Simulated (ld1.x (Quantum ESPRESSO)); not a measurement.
# Pseudopotential generation for In

- system: indium (In, Z = 49), core [Kr] 4d10, reference valence 5s1 5p0 (an ion of charge +2), valence charge 3.
- method: PAW potential, PW91, scalar-relativistic, made with ld1.x (Quantum ESPRESSO) 7.5

### Input
```
 &input
   title='In', zed=49., rel=1, dft='PW91', iswitch=3,
   config='[Kr] 4d10 5s1 5p0',
   nld=2, rlderiv=2.85, eminld=-4.0, emaxld=5.0, deld=0.02
 /
 &inputp
   pseudotype=3, lpaw=.true., tm=.true., lloc=-1, rcloc=1.65,
   nlcc=.false.,
   which_augfun='PSQ', rmatch_augfun_nc=.true.,
   file_pseudopw='In.UPF', file_wfcaegen='ae.wfc', file_wfcncgen='nc.wfc', file_beta='beta', file_chi='chi', file_wfcusgen='us.wfc'
 /
4
5S  1  0   1.00   0.00  1.55  1.95  0.0
5S  1  0   0.00  -0.70  1.55  1.95  0.0
5P  2  1   0.00   0.00  2.00  2.60  0.0
5P  2  1   0.00   0.45  2.00  2.60  0.0
 &test
   configts(1)='5s1 5p0'
 /
```

Command:
```bash
ld1.x < In.in > In.out
```

### The program's output
```
     Program LD1 v.7.5
     --------------------------- All-electron run ----------------------------

     In
     scalar relativistic calculation

     atomic number is 49.00
     dft =PW91   lsd =0 sic =0 latt =0  beta=0.20 tr2=1.0E-14
     Exchange-correlation= PW91
                           (   1   4   2   2   0   0   0)
     mesh =1241 r(mesh) = 100.30140 a.u. xmin = -7.00 dx = 0.01250
     1 Ry =  13.60569312 eV, c = 137.03599908

     n l     nl                  e(Ry)          e(Ha)          e(eV)
     1 0     1S 1( 2.00)     -2041.5067     -1020.7533    -27776.1135
     2 0     2S 1( 2.00)      -306.8087      -153.4043     -4174.3449
     2 1     2P 1( 6.00)      -275.5355      -137.7677     -3748.8509
     3 0     3S 1( 2.00)       -59.2940       -29.6470      -806.7363
     3 1     3P 1( 6.00)       -49.0527       -24.5264      -667.3961
     4 0     4S 1( 2.00)       -10.1278        -5.0639      -137.7956
     4 1     4P 1( 6.00)        -7.0757        -3.5379       -96.2702
     3 2     3D 1(10.00)       -33.1462       -16.5731      -450.9775
     4 2     4D 1(10.00)        -2.6908        -1.3454       -36.6102
     5 0     5S 1( 1.00)        -1.7460        -0.8730       -23.7558
     5 1     5P 1( 0.00)        -1.1974        -0.5987       -16.2908

     final scf error:  2.8E-15 reached in  27 iterations

     Etot =  -11763.223053 Ry,   -5881.611526 Ha, -160046.802993 eV

     Ekin =   12260.997427 Ry,    6130.498713 Ha,  166819.368367 eV
     Encl =  -28379.122058 Ry,  -14189.561029 Ha, -386117.625818 eV
     Eh   =    4674.794711 Ry,    2337.397356 Ha,   63603.822251 eV
     Exc  =    -319.893133 Ry,    -159.946566 Ha,   -4352.367793 eV

     normalization and overlap integrals

     s(1S/1S) =  1.000000  <r> =   0.0297  <r2> =    0.0012  r(max) =   0.0192
     s(2S/2S) =  1.000000  <r> =   0.1285  <r2> =    0.0195  r(max) =   0.1090
     s(2P/2P) =  1.000000  <r> =   0.1122  <r2> =    0.0154  r(max) =   0.0870
     s(3S/3S) =  1.000000  <r> =   0.3486  <r2> =    0.1390  r(max) =   0.3153
     s(3P/3P) =  1.000000  <r> =   0.3472  <r2> =    0.1399  r(max) =   0.3075
     s(4S/4S) =  1.000000  <r> =   0.8478  <r2> =    0.8139  r(max) =   0.7658
     s(4P/4P) =  1.000000  <r> =   0.9212  <r2> =    0.9709  r(max) =   0.8152
     s(3D/3D) =  1.000000  <r> =   0.3243  <r2> =    0.1250  r(max) =   0.2581
     s(4D/4D) =  1.000000  <r> =   1.1650  <r2> =    1.6170  r(max) =   0.9354
     s(5S/5S) =  1.000000  <r> =   2.3394  <r2> =    6.1755  r(max) =   2.0303
     s(5P/5P) =  1.000000  <r> =   2.8541  <r2> =    9.2185  r(max) =   2.4490

     ------------------------ End of All-electron run ------------------------

     --------------------- Generating PAW atomic setup --------------------

      Generating local potential from pseudized AE potential:
      Matching radius rcloc =   1.6500

      Local pseudo, rcloc= 1.662 Estimated cut-off energy=     8.59 Ry

      Computing core charge for PAW:

       r > 2.19 : true rho core
       r < 2.19 : rho core = a sin(br)/r    a=   1.28  b=   1.25

      Integrated core pseudo-charge :   2.80
      Wfc-us  5S rcutus= 1.931  Estimated cut-off energy=    11.61 Ry
      Wfc-us  5S rcutus= 1.931  Estimated cut-off energy=    12.99 Ry
      Wfc-us  5P rcutus= 2.607  Estimated cut-off energy=    11.18 Ry
      Wfc-us  5P rcutus= 2.607  Estimated cut-off energy=    15.63 Ry

     Required augmentation: PSQ   radius:    2.600000

     Q pseudized with Bessel functions
     Expected ecutrho=      80.5054 due to l1=  0   l2=  1

 %%%%%%%%%%%%%%%%%%%%%%%%%%%%%%%%%%%%%%%%%%%%%%%%%%%%%%%%%%%%%%%%%%%%%%%%%%%%%%
     Error in routine new_paw_hamiltonian (1):
     negative rho
 %%%%%%%%%%%%%%%%%%%%%%%%%%%%%%%%%%%%%%%%%%%%%%%%%%%%%%%%%%%%%%%%%%%%%%%%%%%%%%

     stopping ...
```

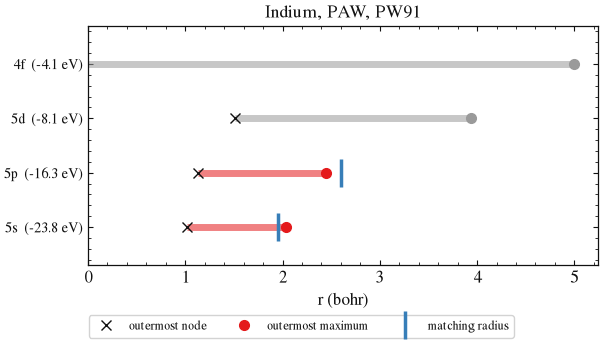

Figure 1. Outer shells of the all-electron reference atom: each bar runs from the outermost node (or the nucleus) to the outermost maximum of u(r); the tick is the radius chosen for the pseudo-wave. Shells without a tick have no pseudo-wave of their own. Levels, nodes and maxima are from ld1.x, scalar-relativistic.

- Radii against the shells: 5s: 1.95 bohr, between node and maximum; 5p: 2.60 bohr, outside the maximum.

### Outcome

- outcome: ended with an error
- hardware: 1 CPU thread, shared host

### What went wrong

The generator stopped with the message “new_paw_hamiltonian: negative rho”. In words: the spherical valence density built from the smooth waves and the augmentation charge turned negative at some radius.

Cost: the run behind this lasted 0.14 s of wall time on one thread (processor not recorded).
